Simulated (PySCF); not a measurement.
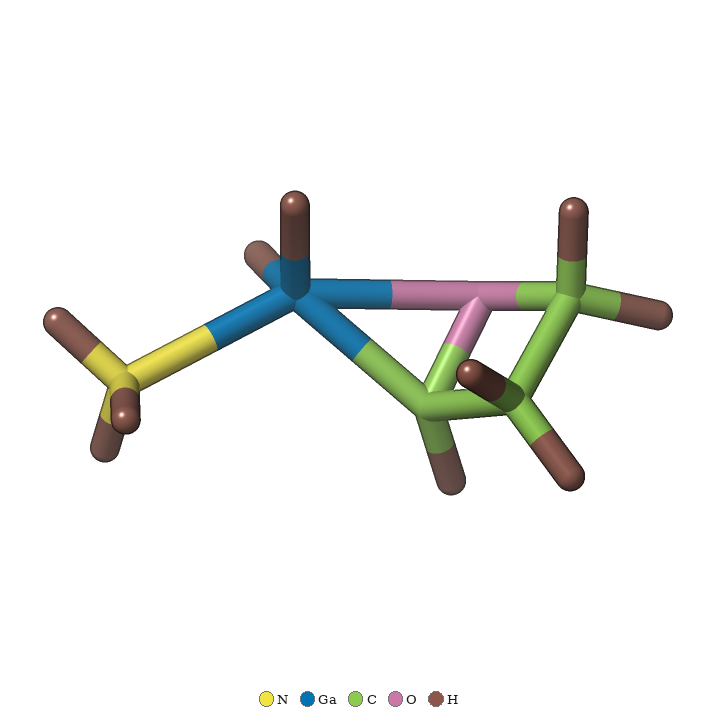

Computed geometry: GFN2-xTB optimisation. No frequency run is at hand to confirm it as a minimum. Properties computed with ωB97X-D/def2-SVPD, gas phase (PySCF 2.14.0). Excitations: vertical, linear response.

> What is the dipole moment?

4.74 D.

> Estimate the brightest of the 8 lowest singlets.

7.40 eV.

> What is the HOMO energy (Kohn–Sham orbital)?

−7.91 eV.

> What is the LUMO energy (Kohn–Sham orbital)?

1.32 eV.

The geometry is semi-empirical. Around Ga such bond lengths and angles can be off by a tenth of an ångström or more and by several degrees, and values that hang on the shape move with them.

The TDDFT wB97X-D/def2-SVPD run behind this (16 atoms in its input) took 1.9 min (wall time) on one thread of Arm Neoverse V1, with a peak memory of 0.93 GiB. The host was shared with other jobs.
